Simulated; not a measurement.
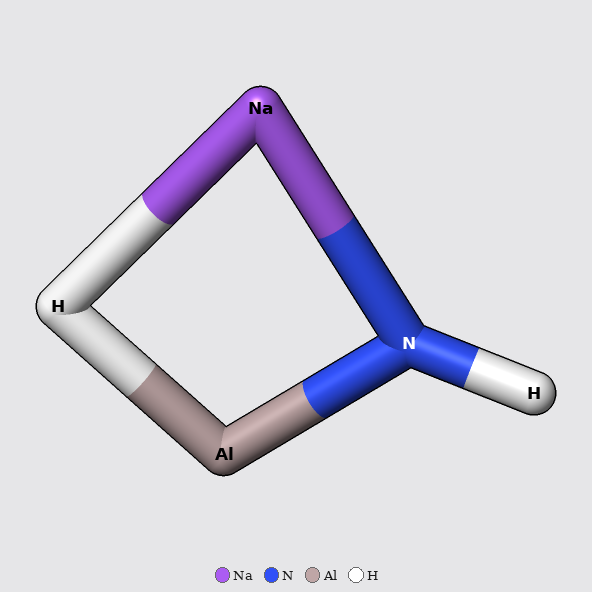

State: neutral, doublet. Computed geometry: PBE0-D4/def2-TZVP optimisation. No frequency run is at hand to confirm it as a minimum.

**Give the formula.**

AlH2NNa, 5 atoms: 1 aluminium, 2 hydrogen, 1 nitrogen and 1 sodium.

**Count the bonded pairs by element.**

1 N–Na, 1 Al–H, 1 Al–N, 1 Na–H, 1 N–H. Sticks follow a distance rule.

More results for the same structure follow; atom numbers are the same in all pictures, views and colours differ.

Geometry

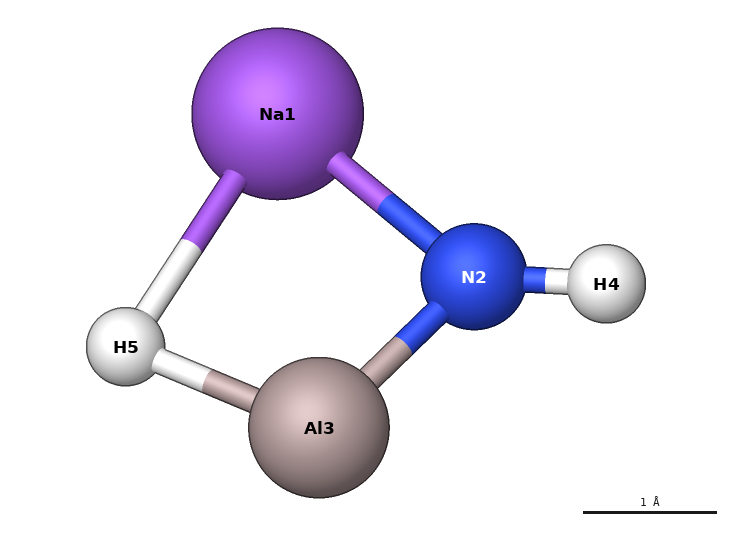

No frequency run is at hand to confirm it as a minimum.

**How are the neighbours of atom 1 arranged?**

Na1 has 2 neighbours (N2 at 2.16, H5 at 2.33 Å); the arrangement is bent.

**How are the neighbours of atom 3 arranged?**

Al3 has 2 neighbours (N2 at 1.74, H5 at 1.68 Å); the arrangement is bent.

**What is the dihedral angle N2–Al3–H5–Na1?**

0° in size, that is syn (eclipsed).

Dipole moment

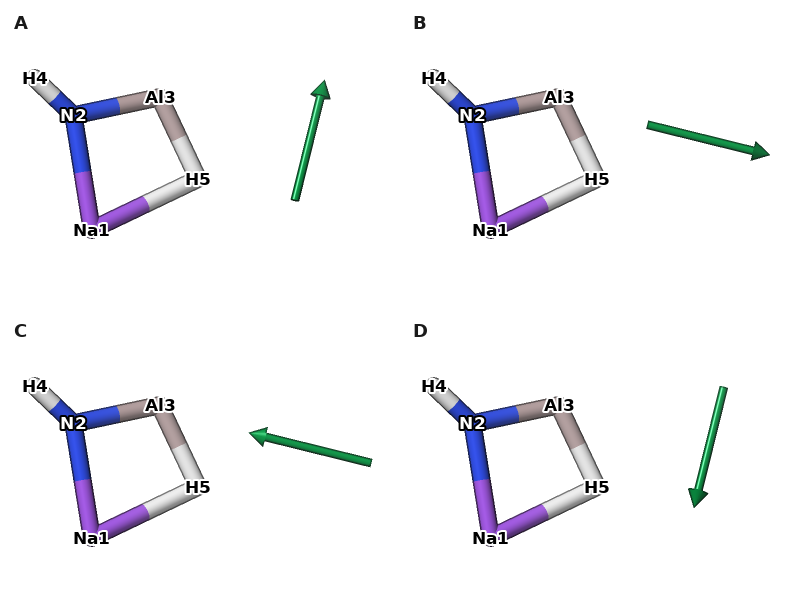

The same molecule four times, each with an arrow. No frequency run is at hand to confirm it as a minimum. Level of theory: UKS PBE0-D4/def2-TZVP.

**Which arrow points along the dipole moment, from the negative to the positive end?**

D. The dipole moment is 5.80 D; it points from the side of Al3 to the side of Na1 (the outermost atoms at the two ends).

Electronic properties

No frequency run is at hand to confirm it as a minimum. Method: UKS PBE0-D4/def2-TZVPP.

Computed properties:

- HOMO energy (Kohn–Sham orbital): −4.42 eV
- ⟨S²⟩ of the determinant: 0.755

Charges

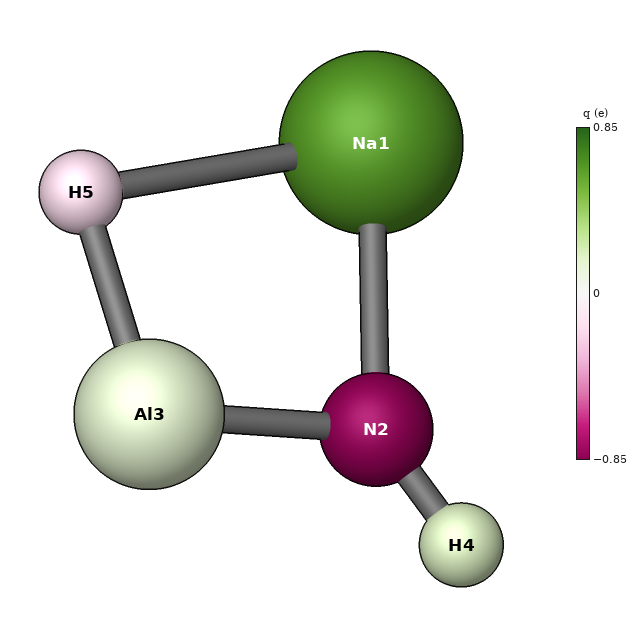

Atoms are coloured by their Mulliken charges. No frequency run is at hand to confirm it as a minimum. Level of theory: UKS PBE0-D4/def2-TZVP.

List the Mulliken charges.

```csv
atom,value (e)
Na1,0.64
N2,−0.83
Al3,0.17
H4,0.20
H5,−0.17
```

Mulliken values depend strongly on the basis set and can even reverse the polarity of a bond.

Wall times with 5 atoms in the input: PBE0-D4/def2-TZVPP, 2.7 s; PBE0-D4/def2-TZVP, 1.8 min. They ran on 2 threads of Arm Neoverse V2. Launch command: `dft run in.yaml --threads 2 --pin off --events-out ev --progress --plain --max-ram 4352MiB`. This isn't a like-for-like benchmark. The hosts were shared, so the times are rough. The program was a development build.
